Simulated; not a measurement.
**What other settings do to the phonons of CdF2 monolayer (1T)**

Which inputs matter for the phonons of CdF2 monolayer (1T), and which break the run?

Method: DFT PBE, scalar-relativistic, plane waves, PAW.

### Step 1. The starting structure

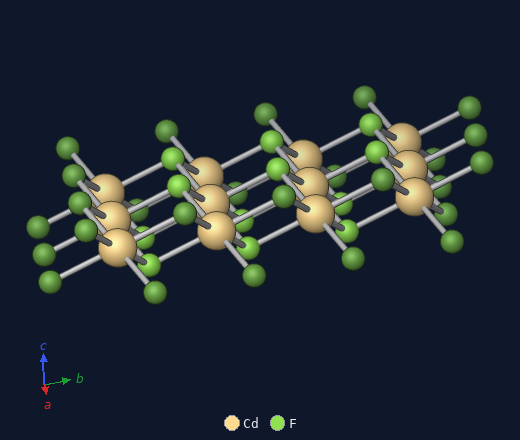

Start, viewed slightly off an axis; cadmium orange, fluorine green. 2×3×1 cells are drawn. Some periodic images of atoms are drawn too.

The cell holds 3 atoms: 1 Cd and 2 F. Cell: a = 3.553 Å, b = 3.553 Å, c = 27.600 Å, α = 90.0°, β = 90.0°, γ = 120.0°. Vacuum lies along c.

### Step 2. Linear response at the zone centre

The cell comes from relaxations at this level that are not shown. The zone centre comes first: it holds the modes that light can see, as far as symmetry allows. The response to a homogeneous field gives the Born charges and the dielectric tensor, and its change with displacement the Raman tensors.

input.yaml reads:

```yaml
crystal:
  lattice:
    - [3.5531597788, 0.0, 0.0]
    - [-1.7765798894, 3.0771266321, 0.0]
    - [0.0, 0.0, 27.6]
  atoms:
    - { symbol: Cd, position: [0.0, 0.0, 0.3623188406] }
    - { symbol: F, position: [0.3333333333, 0.6666666667, 0.3983442834] }
    - { symbol: F, position: [0.6666666667, 0.3333333333, 0.3262933978] }
  periodic: [true, true, false]
kpoints:
  mp_grid: { grid: [12, 12, 1] }
hamiltonian:
  xc: pbe
scf:
  occupations: { method: fixed }
output:
  eigenvalues: true
phonons:
  method: dfpt
  dielectric: true
  raman: true
```

Command:

```sh
dft run input.yaml --threads 4 --pin off --max-ram 14336MiB --backend cpu --events-out ev --progress --plain --runs-dir out
```

Numbers of over 12 decimals in the logs are rounded to 6 here.

The program printed:

```text
Warning: phonons.dielectric: true without phonons.rigid_motions: the static dielectric tensor ε⁰ will be withheld (ε∞, Z* and the rows of modes are given); for a crystal or a slab, whose only rigid motions are the translations, set phonons.rigid_motions: translations
Warning: crystal.symmetry: narrowed to the stabiliser of the run's FFT grids — unitary ops 12 → 6. A phonons.method: dfpt run fills in the rows of the dynamical matrix that it does not solve by its symmetry operations, which is exact only for operations that map its FFT grids onto themselves: filled in by any other, the frequencies could depend on the order in which like atoms are typed, or, by more than the grids' own error, on where the crystal sits among the grids' points. Excluded: 6 operations. The run can therefore solve more perturbations, solve them on more k-points, or both, and cost more. [rest of the remark cut]
Engine: dft, aarch64-unknown-linux-gnu
Pseudopotentials: kind: paw
Pseudopotential: Cd, paw, valence charge 20, recommended cutoff 420 eV (normal), Cd.paw
Pseudopotential: F, paw, valence charge 7, recommended cutoff 420 eV (normal), F.paw
Functional definition: PBE
  parameter kappa = 0.804
  parameter beta = 0.066725
  exchange = pbe_x(kappa = kappa, mu = beta*pi^2/3)
  correlation = pbe_c(beta = beta)
Crystal: 3 atoms, lattice volume = 301.765 Å³
Basis set: ecut = 420 eV, 5811 PW (Γ), exchange–correlation on 48×48×384 points (8 copies of the dense FFT grid, shifted against one another)
Bands: 21, of which v1, the nominal top of the filled ones, is band 17 counted from 1 (16 counted from 0)
Symmetry: 12 space group operations
k-points: 43 of 144 (irreducible under 2 space group operations, time reversal used)
Non-local potential: Cd, projectors of the file, l = 0: 3, l = 1: 2, l = 2: 2, l = 3: 1
Non-local potential: F, projectors of the file, l = 0: 2, l = 1: 2, l = 2: 1
PAW form: soft (Blöchl's): semilocal exchange-correlation on the pseudo side does not see the compensation charge
PAW one-centre angular grid: Cd, 590 points (default); XC on 64 Gauss nodes
PAW one-centre angular grid: F, 110 points (default); XC on 64 Gauss nodes
Initial density: superposition of atomic densities (neutral atoms: chi_scale 0, normalization atom), corrected by the library's trained network
Initial wavefunctions: pseudopotential atomic-orbital guess
Functional: x = pbe(κ = 0.804, μ = 0.219515), c = pbe(β = 0.066725)
SCF iter   1: F=—  HF=-9871.955708 eV  |F-HF|=—  |Δ(HF+E_count)|=         —  Δρ=5.32e-4  dr2=4.17e-3  ethr=1.77e-3  ⟨swp⟩=6.5  Hψ=4431  notcnv=0  defer=74
preconditioner: auto → none  [insulator: Δε(μ)=3.860 eV  Ē_g=14.452 eV  n_scr=16 (ndim 8)  ℏωp=10.9 eV  f_vac=0.835  ε∞_Penn≈1.6]
SCF iter   2: F=—  HF=-9871.955752 eV  |F-HF|=—  |Δ(HF+E_count)|=   4.32e-5  Δρ=2.95e-4  dr2=6.84e-4  ethr=1.23e-5  ⟨swp⟩=4.4  Hψ=2710  notcnv=0  defer=86
SCF iter   3: F=—  HF=-9871.956103 eV  |F-HF|=—  |Δ(HF+E_count)|=   3.52e-4  Δρ=4.37e-4  dr2=3.79e-4  ethr=2.01e-6  ⟨swp⟩=3.9  Hψ=1856  notcnv=0  defer=86
SCF iter   4: F=—  HF=-9871.956099 eV  |F-HF|=—  |Δ(HF+E_count)|=   4.91e-6  Δρ=6.40e-5  dr2=1.85e-5  ethr=1.11e-6  ⟨swp⟩=2.6  Hψ=1603  notcnv=0  defer=86
SCF iter   5: F=—  HF=-9871.956182 eV  |F-HF|=—  |Δ(HF+E_count)|=   8.39e-5  Δρ=1.14e-5  dr2=3.13e-7  ethr=5.44e-8  ⟨swp⟩=4.1  Hψ=1879  notcnv=0  defer=86
SCF iter   6: F=—  HF=-9871.956282 eV  |F-HF|=—  |Δ(HF+E_count)|=   9.99e-5  Δρ=4.10e-6  dr2=2.64e-8  ethr=9.21e-10  ⟨swp⟩=3.3  Hψ=2052  notcnv=0  defer=86
SCF iter   7: F=—  HF=-9871.956282 eV  |F-HF|=—  |Δ(HF+E_count)|=   4.59e-8  Δρ=1.58e-6  dr2=4.39e-9  ethr=7.77e-11  ⟨swp⟩=2.7  Hψ=1817  notcnv=0  defer=86
SCF iter   8: F=-9871.956282 eV  HF=-9871.956282 eV  |F-HF|=2.56e-10  |Δ(HF+E_count)|=   1.39e-9  Δρ=1.76e-7  dr2=3.67e-11  ethr=1.00e-12  ⟨swp⟩=20.4  Hψ=9436  notcnv=0
SCF 1 converged in 8 iterations: F = -9871.956282 eV  dr2 = 3.67e-11
  greatest PAW one-centre occupation: 1.000 electrons in one spin orbital (limit 2), on the Cd atom at site 0 (counted from 0), in its partial waves of l = 1
DFPT response loops at Γ: preconditioner auto → none (the input reference at scf.mixing.eps_inf says where Resta's filter doesn't serve); β = 0.50; Broyden in place of MSR1
── the response to a field inside a basis, on 12×12×1 k-points: an SCF that follows is theirs, and a resumed run solves both again ──
Bands: 18, of which v1, the nominal top of the filled ones, is band 17 counted from 1 (16 counted from 0)
k-points: 42 of 144 (irreducible under 2 space group operations, time reversal used)
Initial density: handed on by an earlier stage of this run
Initial wavefunctions: pseudopotential atomic-orbital guess (no wavefunctions were taken with the density)
Eigensolver: Dense (42 Hₖ)
SCF iter   1: F=—  HF=-9871.949611 eV  |F-HF|=—  |Δ(HF+E_count)|=         —  Δρ=2.13e-4  dr2=2.50e-5  ethr=1.00e-1
preconditioner: auto → none  [insulator: Δε(μ)=3.925 eV  Ē_g=11.752 eV  n_scr=16 (ndim 8)  ℏωp=10.9 eV  f_vac=0.835  ε∞_Penn≈1.9]
SCF iter   2: F=—  HF=-9871.949614 eV  |F-HF|=—  |Δ(HF+E_count)|=   3.12e-6  Δρ=8.84e-5  dr2=1.09e-5  ethr=7.36e-8
SCF iter   3: F=—  HF=-9871.949616 eV  |F-HF|=—  |Δ(HF+E_count)|=   1.40e-6  Δρ=5.69e-5  dr2=2.73e-6  ethr=3.21e-8
SCF iter   4: F=—  HF=-9871.949616 eV  |F-HF|=—  |Δ(HF+E_count)|=   1.19e-7  Δρ=4.91e-6  dr2=2.24e-8  ethr=8.03e-9
SCF iter   5: F=—  HF=-9871.949616 eV  |F-HF|=—  |Δ(HF+E_count)|=   1.34e-8  Δρ=1.49e-6  dr2=2.89e-9  ethr=6.59e-11
SCF iter   6: F=-9871.949616 eV  HF=-9871.949616 eV  |F-HF|=3.64e-11  |Δ(HF+E_count)|=  1.26e-10  Δρ=1.50e-7  dr2=2.20e-11  ethr=8.51e-12
SCF 1 converged in 6 iterations: F = -9871.949616 eV  dr2 = 2.20e-11
DFPT response loops at Γ: mixed as the last ones told, above
DFPT response loops at Γ: mixed as the last ones told, above
DFPT response loops at Γ: mixed as the last ones told, above
SCF converged after 8 iterations
Free energy (F): -9871.956282 eV
Harris-Foulkes:  -9871.956282 eV  (|F-HF|=2.56e-10)
Internal energy: -9871.956282 eV  (E = F + TS)
E sigma→0 (E₀):  -9871.956282 eV
Fermi energy:    -8.792111 eV
--- Per-component energies (eV) ---
  E_band       = -994.693209
  E_kinetic    = 916.369472
  E_local      = -61835.995409  (includes V_loc(G=0)·N_el)
  E_nonlocal   = 183.623692
  E_hartree    = 30421.077710
  E_xc         = -334.586815
  E_vxc        = -423.765904  (∫ρ·V_xc dr)
  E_paw        = -4487.240098  (= ΣΔE_a)
  E_vpaw       = -677.084576  (= ΣTr[D̂ρ^β])
  E_aug_tail   = 0.004127  (compensation charges beyond the density's cutoff)
  E_ewald      = 25264.791038
  E_smearing   = -0.000000  (= −TS)
  E_closure    = -0.000000  (closes the sum)
  Σ components = -9871.956282   (vs F -9871.956282, Δ=0.00e0)
--- Band table (eV; the first three rows and the last of 43) ---
  k-point 0: bands = [... 13 lower, -9.9415, -9.5933, -8.7921, -8.7921, -4.9213, -1.5252 (-1.5252°), -0.0945, 0.2040]
  k-point 1: bands = [... 13 lower, -9.9133, -9.5643, -8.8848, -8.8078, -4.7270, -1.3908 (-1.3908°), 0.0085, 0.3186]
  k-point 2: bands = [... 13 lower, -9.9567, -9.4918, -9.1125, -8.8370, -4.1963, -1.0137 (-1.0137°), 0.3151, 0.6592]
  k-point 42: bands = [... 13 lower, -10.4721, -9.9052, -9.0947, -9.0108, -1.6048, 1.2541 (1.2541°), 1.6888, 2.8743]
  ° read free of the cell's end (the report's vacuum.weakly_bound_levels)
--- Phonons (Γ-DFPT): 6 representative perturbations + reference, on 43 of 144 k-points (Σ response iterations 25) ---
  ASR residual: 1.096e-4 → 0.000e0 eV/Å²; symmetrization residual: 4.729e-5 eV/Å²
  The last average, over the group as it would stand without the narrowing to the FFT grids, took up to 1.257e-6 eV/Å² of the zone centre's force constants
  ASR residual per site (eV/Å²): 2.24e-5 1.10e-4 1.04e-4
  Γ frequencies (cm⁻¹): 0.00 0.00 0.00 228.43 228.43 252.48 252.48 287.38 303.89
  ε∞ (high-frequency dielectric tensor):
        1.269409    -0.000000     0.000000
       -0.000000     1.269409    -0.000000
        0.000000    -0.000000     1.084858
  α∞ (the layer's polarisability for a field applied outside it; Å, Gaussian; ε∞ is over the cell's 27.600 Å):
        0.591713    -0.000000     0.000000
       -0.000000     0.591713    -0.000000
        0.000000    -0.000000     0.186378
  ε⁰ (static dielectric tensor): not given — the deck does not say what the cell's rigid motions are, and on a molecule in a box or a wire the rigid rotations would enter the sum over the modes at Γ. For a crystal or a slab, whose only rigid motions are the translations, set phonons.rigid_motions: translations.
  Born effective charges Z* (e; rows j = field, columns β = displacement):
    site 0:
         2.56840    0.00000   -0.00000
         0.00000    2.56840    0.00000
         0.00000   -0.00000    0.74619
    site 1:
        -1.28420    0.00000    0.00000
         0.00000   -1.28420   -0.00000
        -0.00000    0.00000   -0.37310
    site 2:
        -1.28420   -0.00000    0.00000
        -0.00000   -1.28420   -0.00000
         0.00000    0.00000   -0.37310
  Z* charge neutrality: 2.074e-5 e pre-enforcement
  k-mesh period / interband length: 27.6 Å / 0.69 Å = 39.89 at k = (0.0000, 0.0000, 0.0000), direct gap 3.871 eV — 14 or more, which is no proof of convergence; an axis of the mesh has one division: compare the results on two meshes, or along an axis of vacuum in a longer cell
  Raman tensors (in the event stream and the table raman_tensors.tsv): an entry may err by 8.8e-3 Å², one of the second-order susceptibility by 3.6e-21 pm/V (basis, points and sum rule); their sum over the sites missed zero by 4.441e-16 Å² ahead of its enforcement
  optical modes at Γ without the LO–TO term, one row a degenerate level:
      ω (cm⁻¹)  modes    IR ((D/Å)²/amu)  static Raman (Å⁴/amu)  depolarisation
        228.43      2             0.0000                 3.4497           0.750
        252.48      2            10.7184                 0.0000               —
        287.38      1             0.0000                 6.6147           0.050
        303.89      1             0.4524                 0.0000               —
```

It took 4.3 min on 4 threads of Arm Neoverse V1, shared host; peak memory 2 GiB.

Reading the cycles: dr2 is the Hartree energy of the density residual (eV), the measure of convergence; HF is the Harris–Foulkes estimate of the energy, which meets the free energy F at convergence.

Numbers from this step:

| Item | Value |
| --- | --- |
| gap on the k-mesh | 3.871 eV |
| sum-rule residual before enforcement | 1.10e-4 eV/Å² |
| miss of the charge sum rule | 2.07e-5 e |
| point group | -3m |
| area per atom | 3.645 Å² |
| highest optical mode at the zone centre (no LO-TO term) | 303.9 cm⁻¹ |
| lowest optical zone-centre mode | 228.4 cm⁻¹ |
| largest Born charge (third of the trace) | 1.961 e |

Without the LO-TO term. Patterns of degenerate modes are one choice out of their space. Modes at Γ, with each element's share of the kinetic energy:

```tsv
mode	frequency (cm⁻¹)	symmetry	Cd %	F %
1	0.0	acoustic	75	25
2	0.0	acoustic	75	25
3	0.0	acoustic	75	25
4	228.4	Eg	0	100
5	228.4	Eg	0	100
6	252.5	Eu	25	75
7	252.5	Eu	25	75
8	287.4	A1g	0	100
9	303.9	A2u	25	75
```

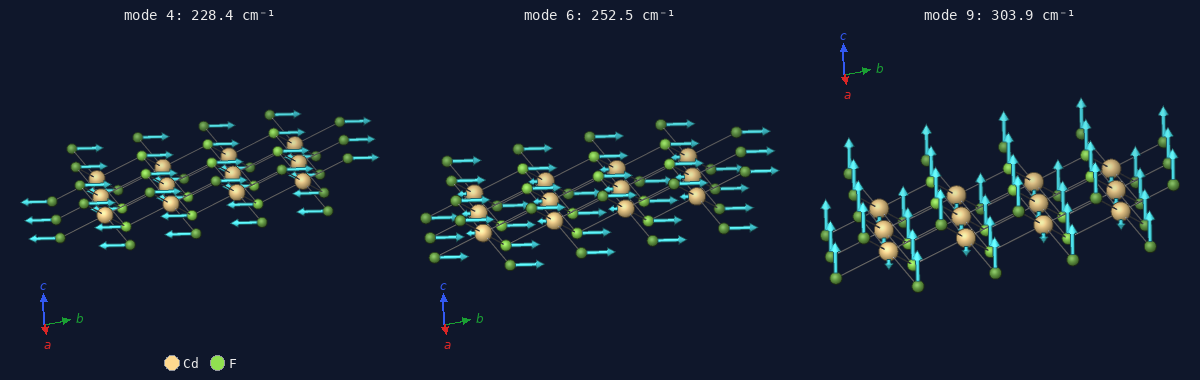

Displacement patterns of modes 4, 6 and 9 at Γ; arrows are exaggerated. 2×3×1 cells are drawn. Some periodic images of atoms are drawn too.

Before it was imposed, the acoustic sum rule was missed by 1.1e-4 eV/Å² and the charge sum rule by 2.1e-5 e. Small misses are needed for a sound result but don't prove that mesh and cutoff are converged. The lowest optical mode is real, 228 cm⁻¹.

### Step 3. The dispersion

Stability and thermal properties need the whole zone. Linear response on a 6×6×1 q mesh gives force constants as far as a supercell of that size would, and the tensors from the zone-centre run are typed in so that the long-range dipole term is interpolated apart.

input.yaml, the sections that differ from step 2:

```yaml
phonons:
  method: dfpt
  qmesh: [6, 6, 1]
  temperatures: { t_max: 1000, t_step: 50 }
  qpath:
    path:
      - [0.0, 0.0, 0.0]
      - [0.5, 0.0, 0.0]
      - [0.33333333, 0.33333333, 0.0]
      - [0.0, 0.0, 0.0]
    npoints: 10
  isolated: true
  non_analytic_term:
    high_frequency_dielectric_tensor: [[1.2694, 0.0, 0.0], [0.0, 1.2694, 0.0], [0.0, 0.0, 1.0849]]
    born_effective_charges:
      - { species: Cd, tensor: [[2.5684, 0.0, 0.0], [0.0, 2.5684, 0.0], [0.0, 0.0, 0.7462]] }
      - { species: F, tensor: [[-1.2842, 0.0, 0.0], [0.0, -1.2842, 0.0], [0.0, 0.0, -0.3731]] }
      - { species: F, tensor: [[-1.2842, 0.0, 0.0], [0.0, -1.2842, 0.0], [0.0, 0.0, -0.3731]] }
    source: "zone-centre run at this cell"
# crystal, kpoints, hamiltonian, scf, output: as in step 2
```

The program printed:

```text
Warning: phonons: the dynamical matrix that this run interpolates holds no multipole term above the dipole-dipole one, and a site of this crystal is no centre of inversion, so its interpolated transverse optical and acoustic branches and sound speeds can stay off near Gamma, and the density of states and the thermodynamics with them. What a run solves at a wave vector of phonons.qpoints, Gamma apart, where the deck admits one, is free of this, and under fd what a larger phonons.supercell samples
[...]
Crystal: 3 atoms, lattice volume = 301.765 Å³
Basis set: ecut = 420 eV, 5811 PW (Γ), exchange–correlation on 48×48×384 points (8 copies of the dense FFT grid, shifted against one another)
Bands: 21, of which v1, the nominal top of the filled ones, is band 17 counted from 1 (16 counted from 0)
Symmetry: 12 space group operations
k-points: 19 of 144 (irreducible under 6 space group operations, time reversal used)
[...]
SCF iter   1: F=—  HF=-9871.955376 eV  |F-HF|=—  |Δ(HF+E_count)|=         —  Δρ=5.40e-4  dr2=4.21e-3  ethr=1.77e-3  ⟨swp⟩=6.3  Hψ=1944  notcnv=0  defer=32
[...]
SCF iter  10: F=-9871.956282 eV  HF=-9871.956282 eV  |F-HF|=2.00e-11  |Δ(HF+E_count)|=  1.46e-11  Δρ=2.79e-9  dr2=1.36e-14  ethr=1.00e-12  ⟨swp⟩=7.4  Hψ=2001  notcnv=0
SCF 1 converged in 10 iterations: F = -9871.956282 eV  dr2 = 1.36e-14
[...]
NSCF: frozen V_eff on 19 k-points
[...]
DFPT response loops at q = (0, 0, 0) (fractional): preconditioner auto → none (the input reference at scf.mixing.eps_inf says where Resta's filter doesn't serve); β = 0.50; Broyden in place of MSR1
[...]
SCF converged after 10 iterations
Free energy (F): -9871.956282 eV
[...]
Internal energy: -9871.956282 eV  (E = F + TS)
E sigma→0 (E₀):  -9871.956282 eV
Fermi energy:    -8.792106 eV
[...]
--- Band table (eV; the first three rows and the last of 19) ---
  k-point 0: bands = [... 13 lower, -9.9415, -9.5933, -8.7921, -8.7921, -4.9213, -1.5252 (-1.5252°), -0.0940, 0.2046]
  k-point 1: bands = [... 13 lower, -9.9133, -9.5643, -8.8848, -8.8078, -4.7270, -1.3908 (-1.3908°), 0.0091, 0.3192]
  k-point 2: bands = [... 13 lower, -9.9567, -9.4918, -9.1125, -8.8370, -4.1963, -1.0136 (-1.0136°), 0.3157, 0.6597]
  k-point 18: bands = [... 13 lower, -10.5235, -10.2454, -9.0481, -9.0481, -0.9961, 2.0902, 2.3039, 2.3039]
  ° read free of the cell's end (the report's vacuum.weakly_bound_levels)
--- Phonons (Γ-DFPT): 6 representative perturbations + reference (Σ response iterations 22) ---
  ASR residual: 1.195e-5 → 0.000e0 eV/Å²; symmetrization residual: 9.103e-6 eV/Å²
[...]
ASR residual per site (eV/Å²): 1.19e-5 8.78e-6 8.52e-6
  Γ frequencies (cm⁻¹): 0.00 0.00 0.00 228.43 228.43 252.48 252.48 287.38 303.89
--- Phonons (arbitrary-q DFPT): 7 irreducible q on the 6×6×1 mesh ---
  q = [0.0000, 0.0000, 0.0000] (star 1, of the zone-centre solve; hermiticity 1.89e-6, symmetrization 4.71e-12, taken by the last average 4.42e-8): -0.00 -0.00 0.00 228.43 228.43 252.48 252.48 287.38 303.89
  q = [0.0000, 0.1667, 0.0000] (star 6, 9 solved perturbations on 78 of 144 k-point pairs; hermiticity 1.02e-6, symmetrization 4.88e-9, taken by the last average 9.32e-8): 13.40 42.71 75.19 211.89 234.06 271.16 274.31 284.56 355.03
[...]
q = [0.1667, 0.1667, 0.0000] (star 6, 6 solved perturbations in 666 linear systems a pass and spin channel, the states on 144 of 144 k-point pairs; hermiticity 1.16e-6, symmetrization 5.92e-11, taken by the last average 2.40e-7): 30.72 79.33 113.37 221.88 229.35 232.83 284.55 303.52 359.15
[...]
sum rule: each row above includes the acoustic sum rule's correction from the zone centre's row sums; it moved no ω² by more than (0.35 cm⁻¹)²
  mesh force constants: q→R imaginary residual 1.53e-18; ASR residual 1.195e-5 → 0.000e0 eV/Å²; symmetrization residual 7.105e-15 eV/Å²
  interpolated dispersion: 31 rows × 9 modes
  density of states and harmonic sums: on the 24×24×1 q-mesh, interpolated from the force constants of a 6×6×1 supercell (with the dipole–dipole term of supplied tensors)
  largest difference from the sums on the solved wave vectors: F 2.99e-2 eV, S 3.67e-5 and C_V 6.72e-6 eV/K
  zero-point energy: 0.115728 eV/cell   skipped modes (ω ≤ 0): 3   left out of the sums: 5.79e-4 of the cell's modes: C_V's classical limit lies that fraction below 3 k_B per atom; for a crystal, a wire or a layer, F and S can be off by more, and a phonons.interpolated_qmesh denser along its periods is the remedy for the sampling
```

It took 10 min on 4 threads; peak memory 2.1 GiB; 40 min of CPU time.

Numbers from this step:

```yaml
sum_rule_residual_before_enforcement: 1.19e-5 eV/Å²
lowest_frequency_on_the_path: 0 cm⁻¹
highest_frequency_on_the_path_or_at_a_solved_wavevector: 361.3 cm⁻¹
mean_frequency: 207.3 cm⁻¹
lowest_mode_on_the_q_mesh_acoustic_modes_at_gamma_apart: 13.4 cm⁻¹
zero_point_energy_per_atom: 38.58 meV
heat_capacity_at_300_k: 22.60 J/(mol atoms K)
vibrational_entropy_at_300_k: 31.67 J/(mol atoms K)
edges_of_the_widest_gap_between_branches_on_path_and_mesh: 150.5, 185 cm⁻¹
```

Frequencies (cm⁻¹) solved at each irreducible wavevector; negative means imaginary. Frequencies by wavevector, by row:

```tsv
q in reciprocal lattice units	star	mode 1	mode 2	mode 3	mode 4	mode 5	mode 6	mode 7	mode 8	mode 9
0 0 0	1	0	0	0	228.4	228.4	252.5	252.5	287.4	303.9
0 0.1667 0	6	13.4	42.7	75.2	211.9	234.1	271.2	274.3	284.6	355
0 0.3333 0	6	37.2	76.8	130.7	193.3	228.3	255.5	292.2	295.7	359.7
0 -0.5 0	3	48.6	91	150.5	185	218.6	252.6	300.4	305.1	355.2
0.1667 0.1667 0	6	30.7	79.3	113.4	221.9	229.3	232.8	284.6	303.5	359.1
0.1667 0.3333 0	12	46.4	109	141.1	206	214.5	242.4	297.4	308.9	354.6
0.3333 0.3333 0	2	49.5	137.8	137.8	209.2	209.2	241.2	305.4	305.4	352.2
```

Symmetry leaves 7 wavevectors to solve. The lowest mode among them, the acoustic zeros apart, lies at q = (0, 0.167, 0) and is real, 13.4 cm⁻¹.

(Continued in part 2 of 2.)

[Logs are printed without paths, hosts, clocks, repeated set-up lines and the standing remarks that a program may print on its own settings, such as how far it seeks lower states.]

[Hosts, paths, dates, database ids (printed as entryN), source tags and the programs' standing remarks are cut or masked in the printed files.]
